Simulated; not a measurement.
# PtTe₂: electron bands

A single layer of PtTe₂ with a hexagonal cell, 2.8 Å from its lowest to its highest nuclei, with a = 4.027 Å in the plane. The bands below were taken from a PBE calculation by the program (a plane-wave cutoff of 420 eV and 6 × 6 × 1 k-points). Dots are the computed points. Zero is the top of the valence band.

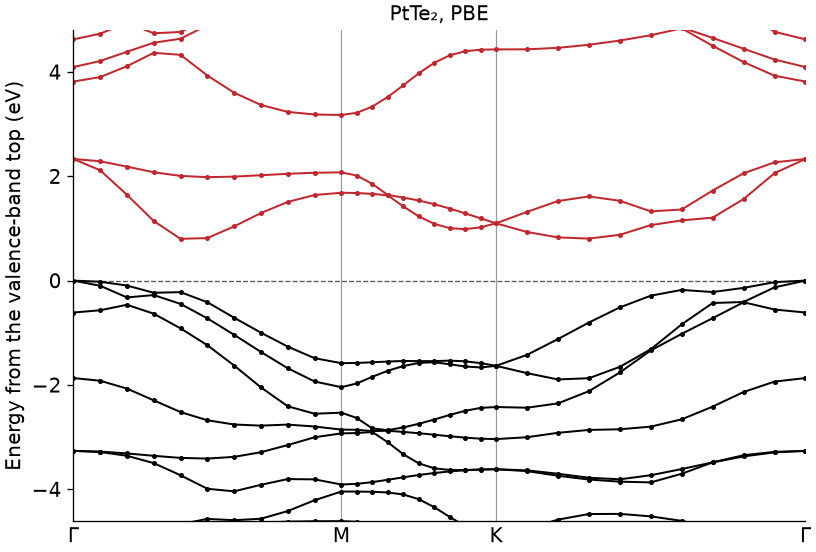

On the lines shown, the highest filled state is at Γ, the lowest empty one between Γ and M (about 40 % of the way from Γ). The gap between them is 0.80 eV and indirect; the smallest vertical gap is 1.02 eV, between Γ and M (about 40 % of the way from Γ). Another minimum, between K and Γ (about 30 % of the way from K), lies only 4 meV higher. Spin–orbit coupling is left out.

Cost of the run (SCF and bands, PBE, Te2Pt, 3 atoms, k-mesh 6×6×1, cutoff 420 eV): 24 s of wall time on 12 threads of Arm Neoverse V2, shared host.
